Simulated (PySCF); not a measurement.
# Excited-state calculation of C5H12N (charge +1)

- system: C5H12N, charge +1
- method: TDDFT revPBE/def2-SVPD, vertical, gas phase, core orbitals frozen in the response (PySCF 2.14.0)

The geometry comes from this level: GFN2-xTB. It belongs to a series of runs on one base structure; here: revPBE/def2-SVPD; 1 states.

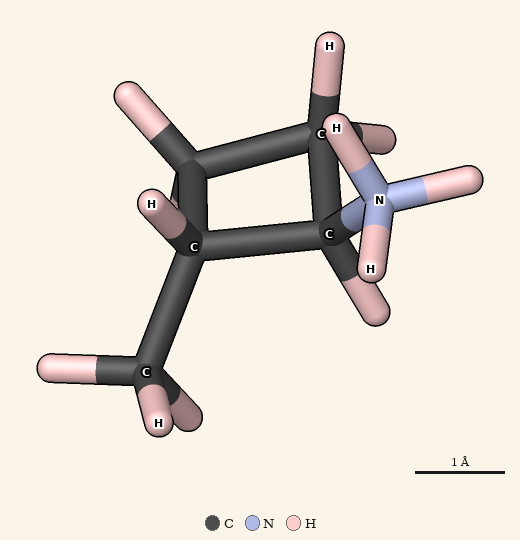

Figure 1. The structure as given in the input (stick view, seen at a tilt). Bond lengths as drawn: C–C 1.52 to 1.54 Å, C–H 1.08 to 1.09 Å, C–N 1.50 Å and H–N 1.03 Å.

## Input
```
{"job": {"kind": "uv", "xc": "revPBE", "basis": "def2-SVPD", "nstates": 1, "ntriplets": 5, "tda": false}, "charge": 1, "multiplicity": 1}
C     -1.775261    -1.037767    -0.003272
C     -0.644063    -0.112560     0.398252
C     -0.758050     1.368700    -0.020306
C      0.687576     1.320766    -0.546135
C      0.653980    -0.203982    -0.424542
N      1.828898    -0.819445     0.278218
H     -2.683759    -0.751832     0.518813
H     -1.550819    -2.070965     0.251292
H     -1.965514    -0.972892    -1.071247
H     -0.446098    -0.209600     1.467865
H     -1.488041     1.516499    -0.810161
H     -0.952595     2.077106     0.778026
H      0.850697     1.715701    -1.544441
H      1.395694     1.787808     0.135353
H      0.522905    -0.719848    -1.376487
H      1.960126    -0.356444     1.188007
H      2.686527    -0.702844    -0.276887
H      1.669038    -1.822085     0.439330
```

The first line tells a small driver script what to run in PySCF; the rest is the geometry in Å.

Hardware: 1 CPU thread, shared host.

Launch command:
```bash
OMP_NUM_THREADS=1 python <driver script> task.json out
```

## Log
```
coarse grid: 13936 points
cycle   1  E = -251.8881824893  dE =  6.330e-01  |g| = 5.102e-01  |ddm| = 7.754e+00
cycle   2  E = -251.7855158646  dE =  1.027e-01  |g| = 8.063e-01  |ddm| = 2.840e+00
cycle   3  E = -251.9655369647  dE = -1.800e-01  |g| = 8.526e-02  |ddm| = 1.554e+00
cycle   4  E = -251.9668938599  dE = -1.357e-03  |g| = 3.733e-02  |ddm| = 2.856e-01
cycle   5  E = -251.9671942415  dE = -3.004e-04  |g| = 7.880e-03  |ddm| = 6.280e-02
cycle   6  E = -251.9672092088  dE = -1.497e-05  |g| = 1.554e-03  |ddm| = 2.229e-02
cycle   7  E = -251.9672096932  dE = -4.843e-07  |g| = 5.716e-04  |ddm| = 3.448e-03
final grid: 131496 points
cycle   8  E = -252.0019879942  dE = -7.334e-05  |g| = 1.426e-02  |ddm| = 2.925e-01
cycle   9  E = -252.0019178411  dE =  7.015e-05  |g| = 2.177e-02  |ddm| = 6.734e-02
cycle  10  E = -252.0020406525  dE = -1.228e-04  |g| = 1.221e-03  |ddm| = 4.456e-02
cycle  11  E = -252.0020409770  dE = -3.245e-07  |g| = 4.187e-04  |ddm| = 5.004e-03
cycle  12  E = -252.0020410177  dE = -4.070e-08  |g| = 5.835e-05  |ddm| = 7.248e-04
cycle  13  E = -252.0020410183  dE = -6.049e-10  |g| = 3.176e-05  |ddm| = 1.783e-04
cycle  14  E = -252.0020410185  dE = -2.111e-10  |g| = 7.182e-06  |ddm| = 5.222e-05
```

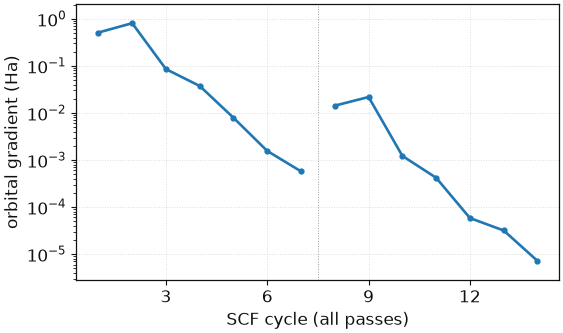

Figure 2. Convergence of the self-consistent field: orbital gradient against the SCF cycle. The dotted line marks the change from a coarse to the final integration grid. The first 7 cycles use a coarse grid, the final grid takes over at cycle 8, and the field converges after 14 cycles in all.

```
converged SCF energy = -252.0020410185

Static polarisability (au): isotropic 63.240, principal 55.434 65.165 69.121

Singlet excitations
state   eV       nm        f      main configurations
  1   6.0894    203.6   0.00243   H->L 1.00

Triplet excitations (Tamm-Dancoff, eV): 6.0530 6.3161 6.6729 7.2325 7.2779
```

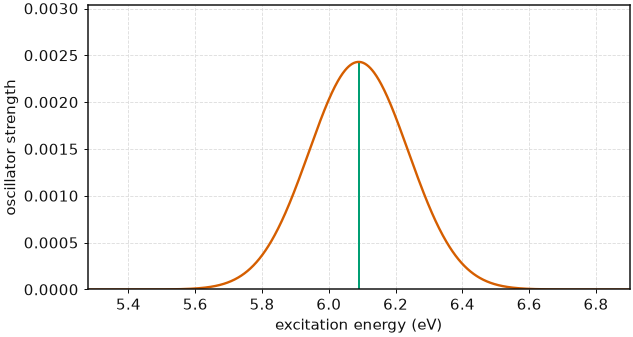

Figure 3. Computed excitations as sticks (degenerate states added up, dark ones marked on the axis), with a Gaussian envelope of 0.35 eV full width at half maximum, scaled to the tallest. Of the 1 states the lowest lies at 6.09 eV (f = 0.002); the strongest line is at 6.09 eV, or 204 nm (f = 0.002).

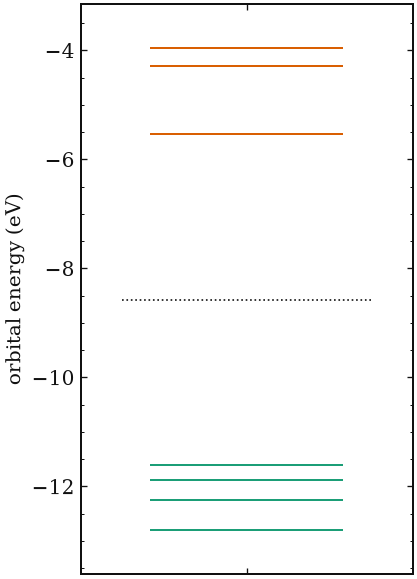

Figure 4. Orbital energies near the frontier; the dotted line parts filled from empty levels, and levels within 0.02 eV of each other stand side by side. Highest filled −11.61 eV, lowest empty −5.54 eV, 6.07 eV apart.

## Summary

```json
{"quantity": "outcome", "value": "converged"}
{"quantity": "total energy", "value": "−252.002041 hartree"}
{"quantity": "HOMO", "value": "−11.61 eV"}
{"quantity": "LUMO", "value": "−5.54 eV"}
{"quantity": "mean polarisability", "value": "63.24 a.u."}
{"quantity": "lowest singlet excitation", "value": "6.09 eV"}
{"quantity": "wall time", "value": "35 s"}
{"quantity": "peak memory", "value": "0.73 GiB"}
```

## Remarks

Settings chosen away from the usual ones: revPBE/def2-SVPD; 1 states.

Hardware: one thread of Arm Neoverse V1. The machine was shared with other jobs.
